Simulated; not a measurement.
# C2H5NOSi: what the fields show

Input

```
crystal:
  periodic: [false, false, false]
  atoms:
    - { symbol: C, position_ang: [-1.4737, -0.4094, -0.0756] }
    - { symbol: Si, position_ang: [0.1005, -0.0213, 0.6485] }
    - { symbol: "N", position_ang: [1.3066, -0.7091, -0.3221] }
    - { symbol: C, position_ang: [1.8655, 0.4731, -0.5728] }
    - { symbol: O, position_ang: [0.9357, 1.2711, 0.0713] }
    - { symbol: H, position_ang: [-1.5275, -0.1772, -1.17] }
    - { symbol: H, position_ang: [-1.8003, -1.4008, 0.0804] }
    - { symbol: H, position_ang: [-2.2634, 0.2892, 0.3362] }
    - { symbol: H, position_ang: [0.3181, -0.2507, 2.134] }
    - { symbol: H, position_ang: [2.6217, 0.8839, -1.127] }
basis:
  gaussian: { orbitals: def2-SVP }
hamiltonian:
  xc: pbe
  dispersion: d4
relax:
  f_tol: 0.02
  max_steps: 50
output:
  orbitals: {}
```

Launched as:

```sh
dft run input.yaml --threads 2 --pin off --max-ram 3072MiB --backend cpu --events-out ev --progress --plain --runs-dir out
```

The fields are those of the run's last geometry, not of the input's.

Theory: RKS PBE-D4/def2-SVP.

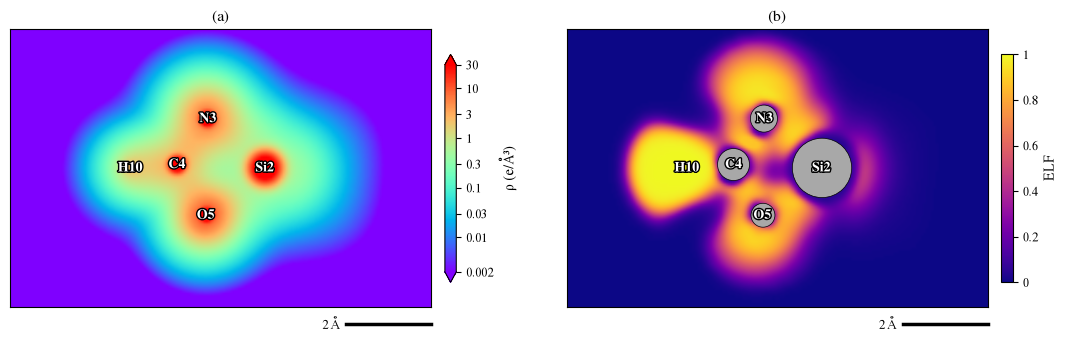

Figure 1. (a) total electron density; (b) ELF on the plane of atoms Si2, O5 and C4. Grey discs cover the atomic cores in the ELF map.

What do the fields say about this system?

Answer.
- Atoms in the plane: Si, N, C, O and H.
- C–N (1.30 Å): ρ is about 2.7 e/Å³ halfway; the ELF peaks at about 0.90 between the atoms: a covalent bond.
- C–O (1.38 Å): ρ is about 2.2 e/Å³ halfway, with its minimum of 1.9 e/Å³ about 0.5 Å from C; the ELF peaks at about 0.85 between the atoms; a shared but strongly polarised pair.
- Si–O (1.78 Å): ρ at the midpoint is about 0.87 e/Å³; the ELF peaks at about 0.85 between the atoms: a shared but strongly polarised pair.
- Si–N (1.79 Å): ρ is about 1 e/Å³ halfway; the ELF peaks at about 0.90 between the atoms; a shared but strongly polarised pair.
- C–H (1.11 Å): ρ is about 1.9 e/Å³ halfway; the ELF climbs to about 1 towards the hydrogen, as it does in any bond to H (an ordinary covalent bond to hydrogen).
- The ELF also peaks beside O5 and N3, away from the bonds: lone-pair regions.

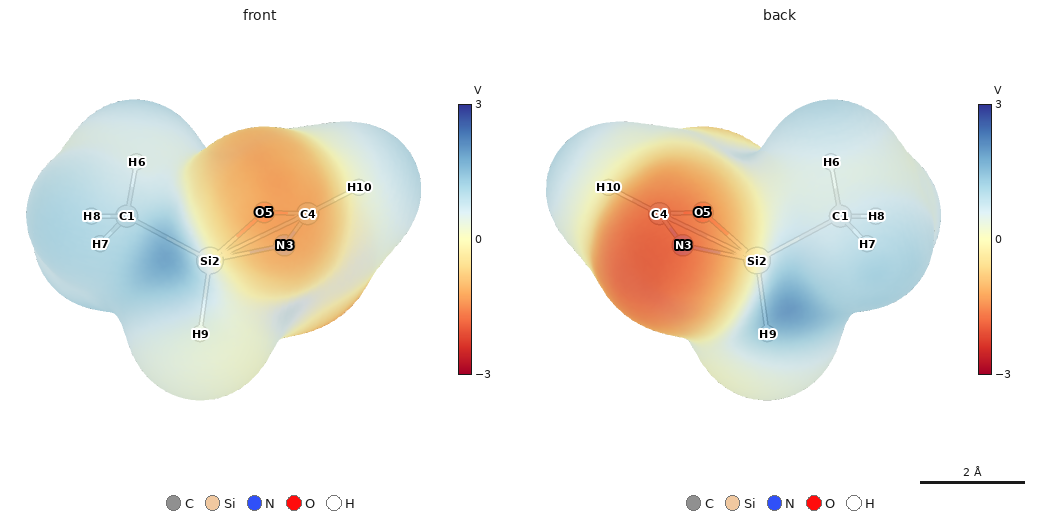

Figure 2. The molecular electrostatic potential painted on the density surface at 0.002 e/bohr³, seen from the front and from behind; the colour scale runs from red (negative) to blue (positive).

Describe the electrostatic potential map.

Answer. The most negative region (about −2.0 V) lies over N3, the most positive (about +1.9 V) over Si2. N3 is a likely acceptor of a hydrogen bond.

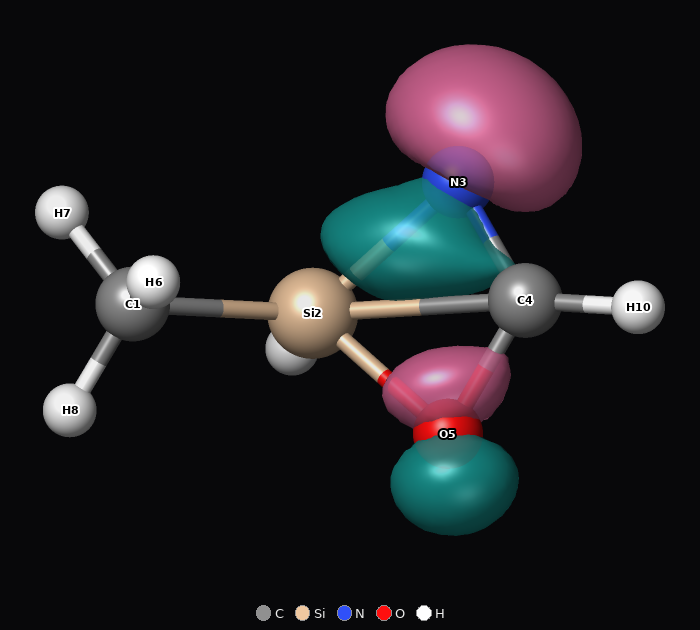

Figure 3. The HOMO at ±0.2 Å⁻³ᐟ² (teal and pink are the two phases), seen from one side.

What is the character of this orbital?

Answer. Its weight (Hirshfeld) is mainly on N3 (about 60 %), O5 (about 20 %), Si2 (about 10 %) and C4 (about 5 %). Its energy is −6.01 eV.

The PBE-D4/def2-SVP relaxation behind this (10 atoms in its input) needed 19 s of wall time on 2 threads of Arm Neoverse V2, with a peak memory of 0.15 GiB. The host was shared, and the program was a development build.
